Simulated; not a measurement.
# Simulated STM of Pd(110)-(3x1)-S, longbridge site, part 2 of 3

Aim: Tersoff-Hamann images and vacuum spectra of Pd(110)-(3x1)-S, longbridge site.

Plane-wave DFT, PBE, built-in PAW (the session's first sound run).

So far, work function, upper face (eV): step 2 (relaxing the slab) 5.05.

### Step 3. Band densities for the images

This step: plane-wave DFT, PBE, built-in PAW; Tersoff-Hamann images.

In the Tersoff-Hamann model the current follows the density of the states between the Fermi level and the bias, at the tip's place. That density is a faint tail, so the mesh is dense, empty bands are added and converged tightly, and narrow windows give the spectrum.

input.yaml

```yaml
crystal:
  lattice:
    - [3.89, 0.0, 0.0]
    - [0.0, 8.2519361364, 0.0]
    - [0.0, 0.0, 24.0532955901]
  atoms:
    - { symbol: Pd, position: [0.0, 0.0, 0.3533819292] }
    - { symbol: Pd, position: [0.0, 0.33333333, 0.3533819292] }
    - { symbol: Pd, position: [0.0, 0.66666667, 0.3533819292] }
    - { symbol: Pd, position: [0.5, 0.16666667, 0.4105600687] }
    - { symbol: Pd, position: [0.5, 0.5, 0.4105600687] }
    - { symbol: Pd, position: [0.5, 0.83333333, 0.4105600687] }
    - { symbol: Pd, position: [0.0, 0.0, 0.4689440399] }
    - { symbol: Pd, position: [0.0, 0.3336126434, 0.4695991796] }
    - { symbol: Pd, position: [0.0, 0.6663873566, 0.4695991796] }
    - { symbol: Pd, position: [0.5, 0.1672026871, 0.5303016325] }
    - { symbol: Pd, position: [0.5, 0.5, 0.5295966141] }
    - { symbol: Pd, position: [0.5, 0.8327973129, 0.5303016325] }
    - { symbol: Pd, position: [0.0, 0.0, 0.5869084399] }
    - { symbol: Pd, position: [0.0, 0.3369046438, 0.5853316187] }
    - { symbol: Pd, position: [0.0, 0.6630953562, 0.5853316187] }
    - { symbol: S, position: [0.5, 0.0, 0.6313735583] }
kpoints:
  mp_grid: { grid: [16, 8, 1] }
hamiltonian:
  xc: pbe
scf:
  occupations: { method: fermi_dirac, width: 0.05 }
  convergence: { dr2_threshold: 1.0e-09 }
  n_extra_bands: 31
efield:
  axis: 3
  dipole_correction: true
  ramp_position: 0.97
  ramp_width: 0.06
output:
  band_densities:
    - { e_range: [-0.05, 0] }
    - { e_range: [-0.4, 0] }
    - { e_range: [-1.2, 0] }
    - { e_range: [0, 0.05] }
    - { e_range: [0, 0.4] }
    - { e_range: [0, 1.2] }
    - { e_range: [-2.0, -1.8] }
    - { e_range: [-1.8, -1.6] }
    - { e_range: [-1.6, -1.4] }
    - { e_range: [-1.4, -1.2] }
    - { e_range: [-1.2, -1.0] }
    - { e_range: [-1.0, -0.8] }
    - { e_range: [-0.8, -0.6] }
    - { e_range: [-0.6, -0.4] }
    - { e_range: [-0.4, -0.2] }
    - { e_range: [-0.2, 0.0] }
    - { e_range: [0.0, 0.2] }
    - { e_range: [0.2, 0.4] }
    - { e_range: [0.4, 0.6] }
    - { e_range: [0.6, 0.8] }
    - { e_range: [0.8, 1.0] }
    - { e_range: [1.0, 1.2] }
    - { e_range: [1.2, 1.4] }
    - { e_range: [1.4, 1.6] }
    - { e_range: [1.6, 1.8] }
    - { e_range: [1.8, 2.0] }
  band_residual_tolerance: 0.0001
  dos: { projected: true, e_range: [-5, 4] }
  write_potential: true
  write_density: true
  volumetric_format: npy
```

Command:

```sh
$ dft run input.yaml --threads 4 --pin off --max-ram 12288MiB --backend cpu --events-out ev --progress --plain --runs-dir out
```

Numbers of over 12 decimals in the logs are rounded to 6 here.

The log of the run:

```text
[...]
Crystal: 16 atoms, lattice volume = 772.112 Å³
Basis set: ecut = 420 eV, 15143 PW (Γ)
Bands: 169, of which v1, the nominal top of the filled ones, is band 138 counted from 1 (137 counted from 0)
Symmetry: 4 space group operations
[...]
k-points: 45 of 128
[...]
SCF iter   1: F=—  HF=-105489.717673 eV  |F-HF|=—  |Δ(HF+E_count)|=         —  Δρ=7.31e-3  dr2=1.56e0  ethr=1.77e-3  p=-0.038 e·Å  D=-8.85e-3 V/Å  ΔV_dip=0.21 eV  dr2_dipole=1.12e-2  V_vac-E_F(+/−)=4.80/4.59 eV  ⟨swp⟩=7.8  Hψ=32751  notcnv=0  defer=407
[...]
SCF iter  16: F=-105489.661015 eV  HF=-105489.661015 eV  |F-HF|=1.60e-10  |Δ(HF+E_count)|=   2.58e-9  Δρ=9.71e-8  dr2=2.83e-10  ethr=1.00e-12  p=-0.055 e·Å  D=-1.28e-2 V/Å  ΔV_dip=0.31 eV  dr2_dipole=2.58e-11  V_vac-E_F(+/−)=5.07/4.76 eV  ⟨swp⟩=24.6  Hψ=33755  notcnv=0
SCF 1 converged in 16 iterations: F = -105489.661015 eV  dr2 = 2.83e-10
[...]
WARN: The output density's exchange-correlation potential varies sharply where the density is thin. Do not read a vacuum level from v_tot or v_xc, or from such a field of the output density. On a cell that repeats whose density bears no net charge and no dipole along the vacuum's axis use v_es (v_loc + v_h of the components); under efield.dipole_correction with no amplitude use v_es + v_field, which holds any externa [...]
SCF converged after 16 iterations
Free energy (F): -105489.661015 eV
[...]
Internal energy: -105489.375343 eV  (E = F + TS)
E sigma→0 (E₀):  -105489.518179 eV
Entropy (-TS):   -0.285672 eV (-17.855 meV/atom)
Fermi energy:    2.446861 eV
Dipole field:    D = -0.012829 V/Å  (p = -0.054742 e·Å, saw-weighted, corrected)
Work function:   Φ+ = 5.0732 eV   Φ− = 4.7646 eV
[...]
--- Band table (eV; the first three rows and the last of 45) ---
  k-point 0: bands = [... 134 lower, 2.2659, 2.3155, 2.3167, 2.5170, 2.5202, 2.5986, 2.6003, 2.6564, ... 27 higher]
  k-point 1: bands = [... 134 lower, 2.3164, 2.3292, 2.4431, 2.5503, 2.5728, 2.6126, 2.6377, 2.8270, ... 27 higher]
  k-point 2: bands = [... 134 lower, 2.3351, 2.3944, 2.4499, 2.4837, 2.5140, 2.6312, 2.6653, 2.9037, ... 27 higher]
  k-point 44: bands = [... 134 lower, 2.4259, 2.4541, 2.4819, 2.5244, 2.5620, 2.6478, 2.9709, 3.0422, ... 27 higher]
--- Band densities, each state counted as filled ---
  window                                       electrons  max residual (eV)  cut levels
  e_range: [-0.05, 0]                           1.718750             2.4e-6           0
  e_range: [-0.4, 0]                           15.890625             2.4e-6           0
  e_range: [-1.2, 0]                           42.656250             2.4e-6           0
  e_range: [0, 0.05]                            1.953125             6.1e-6           0
  e_range: [0, 0.4]                             7.375000             3.7e-5           0
  e_range: [0, 1.2]                            11.703125             4.0e-5           0
  e_range: [-2, -1.8]                           7.484375             2.2e-6           0
  e_range: [-1.8, -1.6]                         5.484375             2.2e-6           0
  e_range: [-1.6, -1.4]                         5.921875             2.1e-6           0
  e_range: [-1.4, -1.2]                         6.640625             2.2e-6           0
  e_range: [-1.2, -1]                           6.843750             2.2e-6           0
  e_range: [-1, -0.8]                           5.968750             2.1e-6           0
  e_range: [-0.8, -0.6]                         6.375000             2.2e-6           0
  e_range: [-0.6, -0.4]                         7.578125             2.2e-6           0
  e_range: [-0.4, -0.2]                         8.046875             2.2e-6           0
  e_range: [-0.2, 0]                            7.843750             2.4e-6           0
  e_range: [0, 0.2]                             5.984375             1.7e-5           0
  e_range: [0.2, 0.4]                           1.390625             3.7e-5           0
  e_range: [0.4, 0.6]                           1.000000             4.0e-5           0
  e_range: [0.6, 0.8]                           1.265625             2.9e-5           0
  e_range: [0.8, 1]                             0.812500             2.8e-5           0
  e_range: [1, 1.2]                             1.250000             1.7e-5           0
  e_range: [1.2, 1.4]                           0.718750             2.7e-5           0
  e_range: [1.4, 1.6]                           0.828125             1.9e-5           0
  e_range: [1.6, 1.8]                           0.609375             1.9e-5           0
  e_range: [1.8, 2]                             1.031250             2.8e-5           0
```

It took 5.3 min on 4 threads of Arm Neoverse V2, shared host; peak memory 6.7 GiB; 21 min of CPU time.

This step gave:

| Quantity | Value |
| --- | --- |
| energy at zero smearing | -105489.5182 eV |
| work function, upper face | 5.073 eV |
| work function, lower face | 4.765 eV |
| dipole along the normal | -0.05474 e·Å |
| decay constant at -0.05 V | 1.307 Å⁻¹ |
| decay constant at -0.4 V | 1.344 Å⁻¹ |
| decay constant at -1.2 V | 1.351 Å⁻¹ |
| decay constant at +0.05 V | 1.257 Å⁻¹ |
| decay constant at +0.4 V | 1.293 Å⁻¹ |
| decay constant at +1.2 V | 1.143 Å⁻¹ |
| step between the vacuum levels | 0.3086 eV |

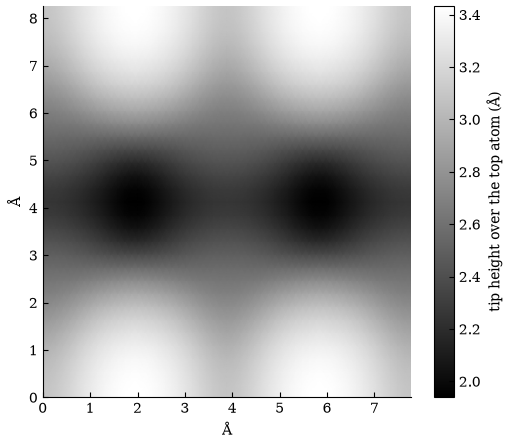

Tip height over the top atom over a1 and a2. Constant current at the density 1.768e-06 e/Å^3, sample bias +0.05 V. The cell is repeated, with its origin at the lower left corner.

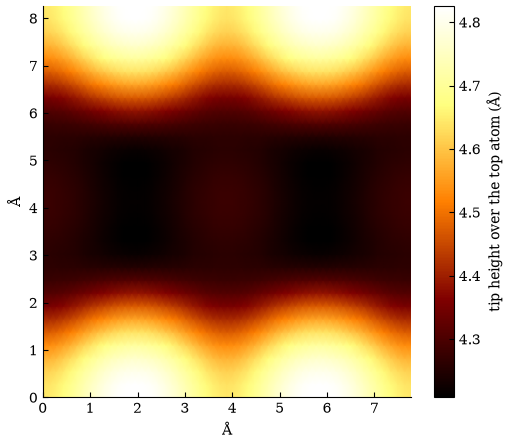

Tip height over the top atom over a1 and a2. Constant current at the density 2.663e-07 e/Å^3, sample bias +0.4 V. The cell is repeated, with its origin at the lower left corner.

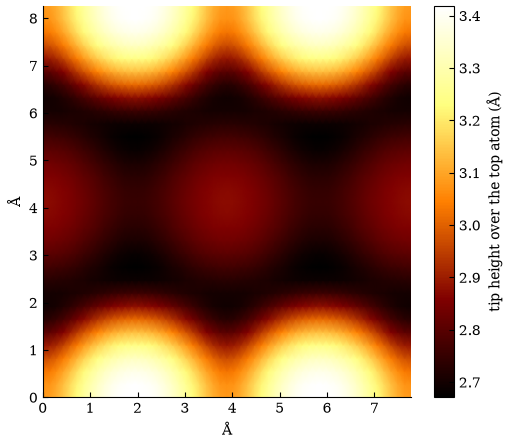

Tip height over the top atom over a1 and a2. Constant current at the density 5.788e-05 e/Å^3, sample bias +1.2 V. The cell is repeated, with its origin at the lower left corner.

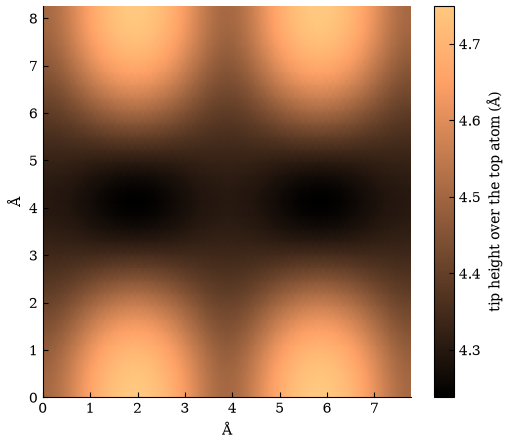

Tip height over the top atom over a1 and a2. Constant current at the density 4.854e-07 e/Å^3, sample bias -1.2 V. The cell is repeated, with its origin at the lower left corner.

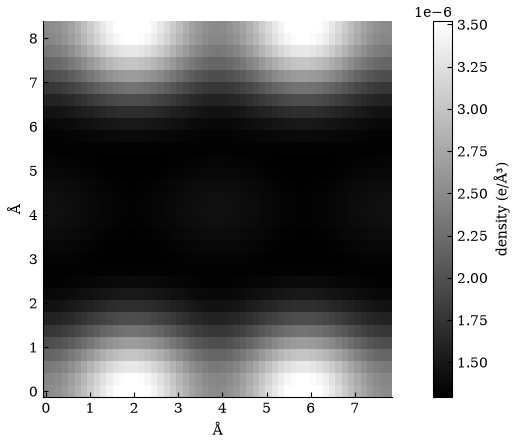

Density over a1 and a2. Constant height 4.5 Å over the top atom, sample bias +1.2 V. The cell is repeated, with its origin at the lower left corner.

The local density of states 4 A over the top atom by energy, zero at the Fermi level; values in e/(Å³ eV):

```csv
energy (eV),mean over the cell,over S (atom 16),over Pd (atom 13)
-1.90,5.7e-7,2.0e-6,5.3e-7
-1.70,3.9e-7,1.1e-6,3.7e-7
-1.50,6.7e-7,2.4e-6,7.2e-7
-1.30,7.9e-7,3.0e-6,6.0e-7
-1.10,9.3e-7,2.4e-6,7.0e-7
-0.90,1.9e-6,5.7e-6,2.3e-6
-0.70,1.2e-6,3.0e-6,1.3e-6
-0.50,1.1e-6,2.4e-6,7.5e-7
-0.30,1.7e-6,3.8e-6,1.3e-6
-0.10,2.4e-6,4.4e-6,2.3e-6
-0.03,1.8e-6,3.8e-6,2.5e-6
0.03,2.8e-6,7.3e-6,4.2e-6
0.10,2.9e-6,7.4e-6,4.1e-6
0.30,2.0e-6,6.3e-6,2.6e-6
0.50,3.5e-6,1.3e-5,6.6e-6
0.70,5.2e-6,1.4e-5,8.7e-6
0.90,7.9e-6,1.3e-5,9.1e-6
1.10,7.5e-6,1.1e-5,7.7e-6
1.30,1.1e-5,2.0e-5,1.5e-5
1.50,1.2e-5,2.3e-5,1.6e-5
1.70,7.9e-6,1.7e-5,1.2e-5
1.90,7.8e-6,1.8e-5,1.2e-5
```

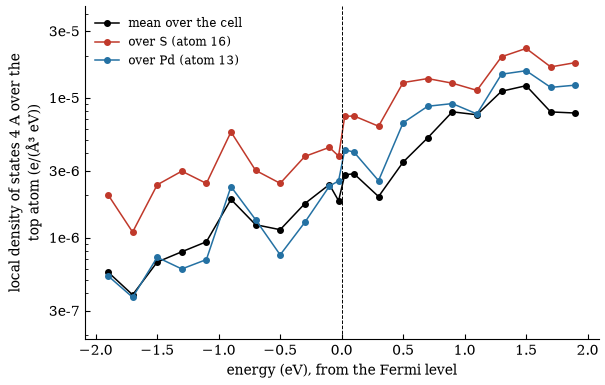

Local density of states 4 A over the top atom, plotted against energy.

States from -0.4 to 0 eV. The planar mean of the window's density by height over the top atom:

```csv
height over the top atom (Å),planar mean of the window's density (e/Å³)
1.50,7.8e-4
1.75,3.9e-4
2.00,1.9e-4
2.25,9.7e-5
2.50,4.9e-5
2.75,2.5e-5
3.00,1.2e-5
3.25,6.3e-6
3.50,3.2e-6
3.75,1.6e-6
4.00,8.3e-7
4.25,4.2e-7
4.50,2.2e-7
4.75,1.1e-7
5.00,5.8e-8
5.25,3.0e-8
5.50,1.6e-8
5.75,8.2e-9
6.00,4.3e-9
6.25,2.2e-9
6.50,1.2e-9
6.75,6.2e-10
7.00,3.3e-10
```

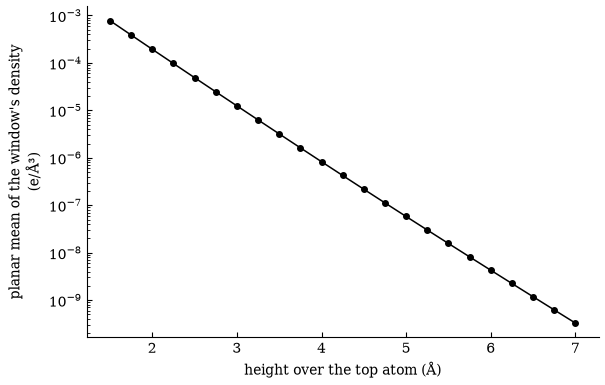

Planar mean of the window's density against height over the top atom.

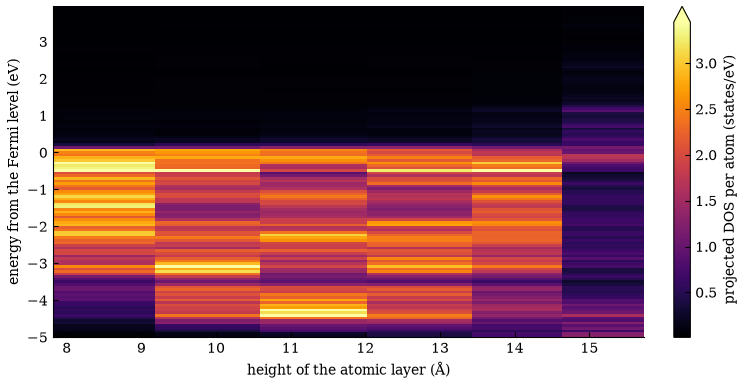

Projected DOS per atom over height of the atomic layer and energy from the Fermi level. Layers: Pd3 Pd3 Pd3 Pd3 Pd3 S from below.

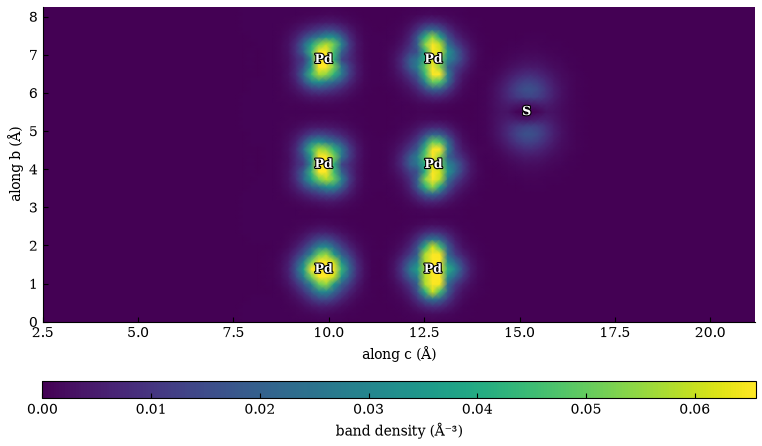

Band density in the cb plane at fractional x = 0.500, with atoms of Pd and S within 0.2 Å of it. The map starts off the cell's origin, so that atoms lie inside it. The far vacuum is left out of the map.

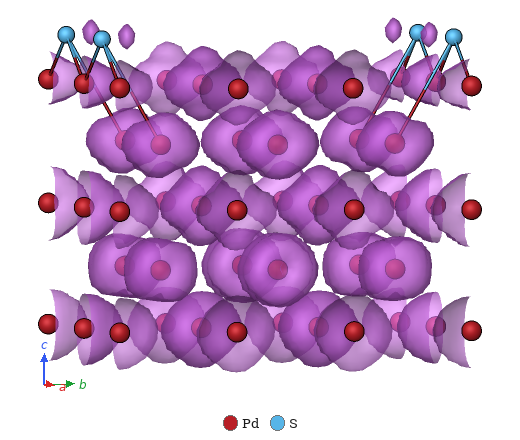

Surface of band density = 0.013 Å⁻³, which holds about 70 % of the integral of its size. 2×1×1 cells are drawn.

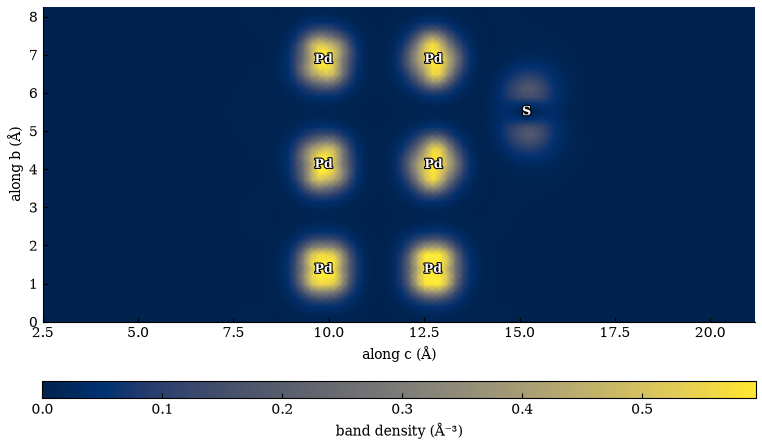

Band density in the cb plane at fractional x = 0.500, with atoms of Pd and S within 0.2 Å of it. The map starts off the cell's origin, so that atoms lie inside it. The far vacuum is left out of the map.

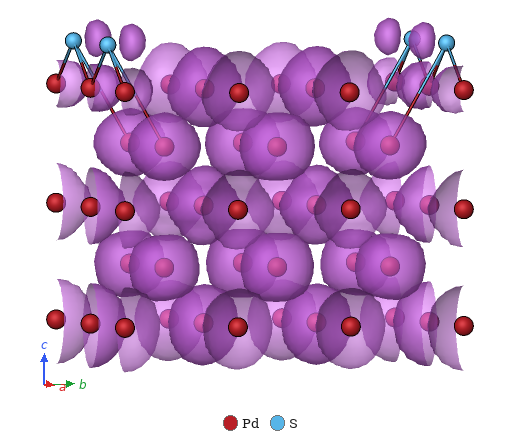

Surface of band density = 0.11 Å⁻³, which holds about 70 % of the integral of its size. 2×1×1 cells are drawn.

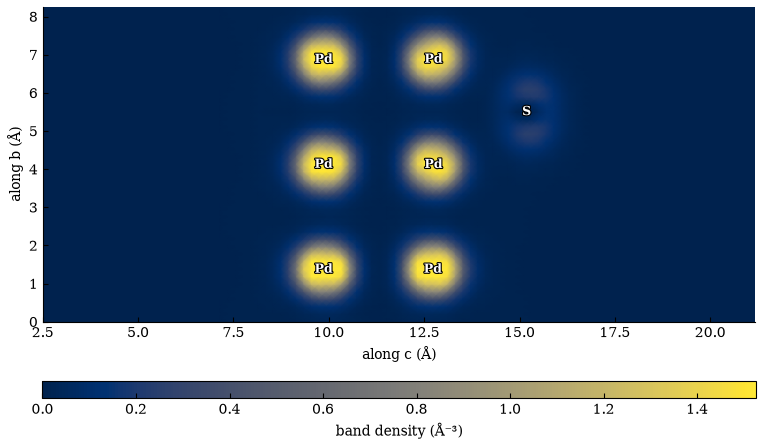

Band density in the cb plane at fractional x = 0.500, with atoms of Pd and S within 0.2 Å of it. The map starts off the cell's origin, so that atoms lie inside it. The far vacuum is left out of the map.

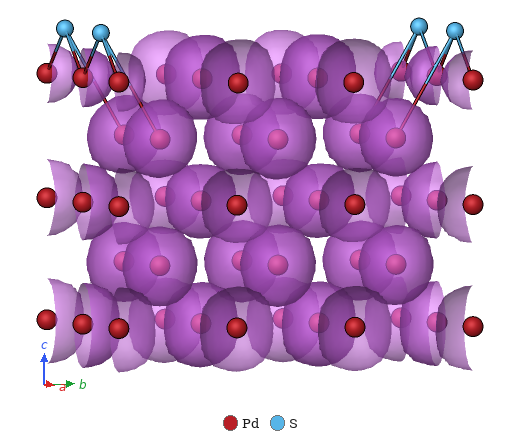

Surface of band density = 0.27 Å⁻³, which holds about 70 % of the integral of its size. 2×1×1 cells are drawn.

By hand: a state at energy E under a flat barrier decays with κ = 0.512 √(barrier in eV) Å⁻¹. For the window at +0.05 V the mean barrier is 5.07 − (+0.03) = 5.05 eV, so κ = 1.15 Å⁻¹ for states at the zone centre; the fit gives 1.26 Å⁻¹. It is larger, as for states with momentum along the surface, which decay faster.

Over the biases and setpoints the corrugation runs from 0.43 to 1.5 Å.

(Continued in part 3 of 3.)

[Logs are printed without paths, hosts, clocks, repeated set-up lines and the standing remarks that a program may print on its own settings, such as how far it seeks lower states.]

[Hosts, paths, dates, database ids (printed as entryN), source tags and the programs' standing remarks are cut or masked in the printed files.]
